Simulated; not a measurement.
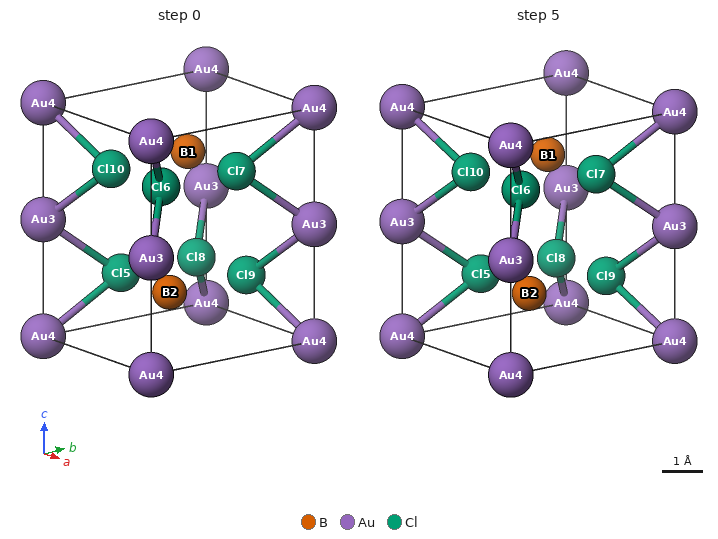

The structure of crystalline BAuCl$_{3}$ (built on the hexagonal perovskite (2H) type) before (left) and after (right) a relaxation, at one scale.

Style: ball-and-stick. Shown: the cell of the calculation, slightly off an axis.

Case: hexagonal perovskite (2H) type (P6_3/mmc, No. 194).

Computed with DFT PBE, scalar-relativistic, plane waves, PAW.

The input:
```yaml
crystal:
  lattice:
    - [6.8657984868, 0.0, 0.0]
    - [-3.4328992434, 5.9459559068, 0.0]
    - [0.0, 0.0, 5.9430040419]
  atoms:
    - { symbol: B, position: [0.3333333333, 0.6666666667, 0.75] }
    - { symbol: B, position: [0.6666666667, 0.3333333333, 0.25] }
    - { symbol: Au, position: [0.0, 0.0, 0.5] }
    - { symbol: Au, position: [0.0, 0.0, 0.0] }
    - { symbol: Cl, position: [0.1792156862, 0.3584313723, 0.25] }
    - { symbol: Cl, position: [0.8207843138, 0.1792156862, 0.75] }
    - { symbol: Cl, position: [0.8207843138, 0.6415686277, 0.75] }
    - { symbol: Cl, position: [0.1792156862, 0.8207843138, 0.25] }
    - { symbol: Cl, position: [0.6415686277, 0.8207843138, 0.25] }
    - { symbol: Cl, position: [0.3584313723, 0.1792156862, 0.75] }
basis:
  ecutwfc: 420
kpoints:
  mp_grid: { grid: [6, 6, 6] }
hamiltonian:
  xc: pbe
scf:
  occupations: { method: gaussian, width: 0.1 }
output:
  forces: true
  stress: true
  eigenvalues: true
relax:
  adjacent_minimum: "off"
  f_tol: 0.01
  max_steps: 80
  cell: { stress_tol: 0.05 }
```

Launched with:
```bash
dft run input.yaml --threads 1 --pin off --max-ram 2560MiB --backend cpu --events-out ev --progress --plain --runs-dir out
```

Q: Summarise the run.

A: The largest moves relative to the cell, 0.011 Å, are those of Cl5, Cl6, Cl7, Cl8, Cl9 and Cl10. Cl5 goes along [1 2 0]. B and Au stay in place. The volume changes by −0.6 %, with a = b 6.866 → 6.904 Å (+0.6 %), c 5.943 → 5.841 Å (−1.7 %). Near-neighbour distances that change, for instance: Au3–Cl10 2.598 → 2.602 Å. The space group stays P6_3/mmc (No. 194). After 4 accepted moves (5 points after the start) the energy has fallen by 1.7 meV per cell of the calculation. Pressure: −0.02 GPa at the start and 0.00 GPa at the end. At 1 point the geometry stayed and the basis and grid were re-selected for the new cell (energy shift of 0.1 meV per cell of the calculation at most each time).

Limits of the set-up: without a dispersion correction the spacing of layers or molecules that only dispersion holds together is unreliable.

Run time: the PBE cell relaxation behind this (10 atoms in its input) took 1.8 min of wall time on one thread of Intel Xeon Platinum 8259CL (Skylake/Cascade Lake), with a peak memory of 0.69 GiB. The host was shared, and the program was a development build.
